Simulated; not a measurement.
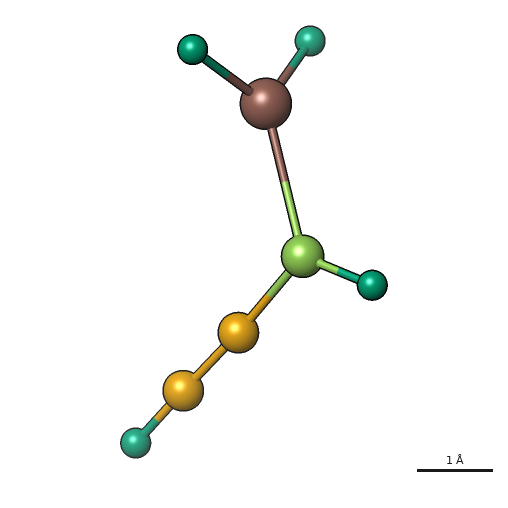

Rendered structure (ball-and-stick style). Every bond is drawn as one stick, whatever its order. Colours: carbon orange, boron green, aluminium brown, hydrogen teal.

The computed structure is the end point of a PBE0-D4/def2-TZVP optimisation. No frequency run is at hand to confirm it as a minimum.

Which formula does it have?

Answer. C2H4AlB, 8 atoms: 2 carbon, 4 hydrogen, 1 aluminium and 1 boron.

Count the bonded pairs by element.

Answer. 2 Al–H, 1 C–C, 1 C–B, 1 C–H, 1 Al–B, 1 B–H. Sticks follow a distance rule.

How many sets of symmetry-equivalent atoms are there?

Answer. 7: 1 C, 1 C, 1 B, 1 Al, 1 H, 1 H, 2 H.

Which point group does it belong to?

Answer. Cs.

More results for the same structure follow; atom numbers are the same in all pictures, views and colours differ.

**Electronic properties**

No frequency run is at hand to confirm it as a minimum. Properties computed with RKS PBE0-D4/def2-TZVPP.

Predict the main results.

- HOMO energy (Kohn–Sham orbital): −7.05 eV
- LUMO energy (Kohn–Sham orbital): −2.64 eV
- HOMO–LUMO gap: 4.42 eV
- dispersion correction: −10.9 kJ/mol

**Dipole moment**

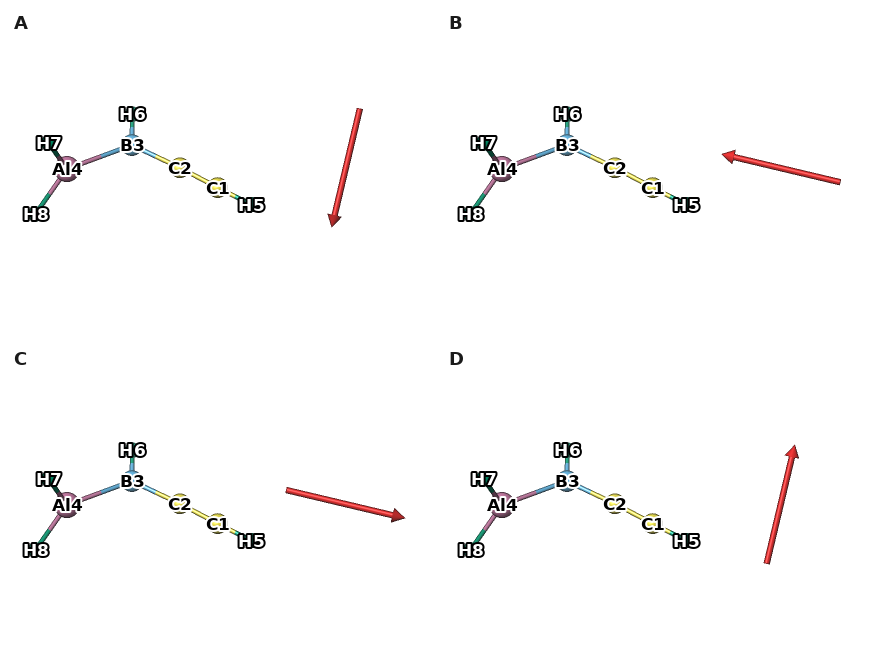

The same molecule four times, each with an arrow. No frequency run is at hand to confirm it as a minimum. Method: RKS PBE0-D4/def2-TZVP.

Which arrow points along the dipole moment, from the negative to the positive end?

Answer. C. The dipole moment is 1.01 D; it points from the side of H7, H8 to the side of H5 (the outermost atoms at the two ends).

**Charges**

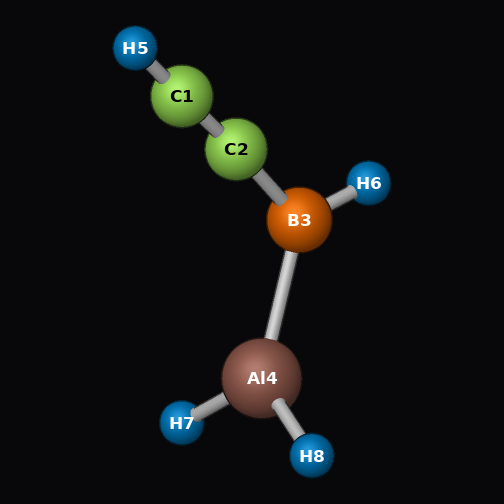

The questions are on Mulliken charges. No frequency run is at hand to confirm it as a minimum. Properties computed with RKS PBE0-D4/def2-TZVP.

Which atom carries the highest charge (most positive or least negative)?

Answer. Al4 (0.26 e).

And the lowest?

Answer. C1 (−0.24 e).

List the Mulliken charges.

| atom | value (e) |
| --- | --- |
| C1 | −0.24 |
| C2 | 0.03 |
| B3 | −0.09 |
| Al4 | 0.26 |
| H5 | 0.19 |
| H6 | 0.05 |
| H7 | −0.10 |
| H8 | −0.10 |

Mulliken values depend strongly on the basis set and can even reverse the polarity of a bond.

Wall time of the runs with 8 atoms in the input: PBE0-D4/def2-TZVPP, 2.5 s; PBE0-D4/def2-TZVP, 17 s. They ran on 2 threads of Arm Neoverse V2. Launch command: `dft run in.yaml --threads 2 --pin off --events-out ev --progress --plain --max-ram 4352MiB`. The times give a sense of scale, and aren't a controlled comparison. The hosts were shared, so the times are rough. The program was a development build.
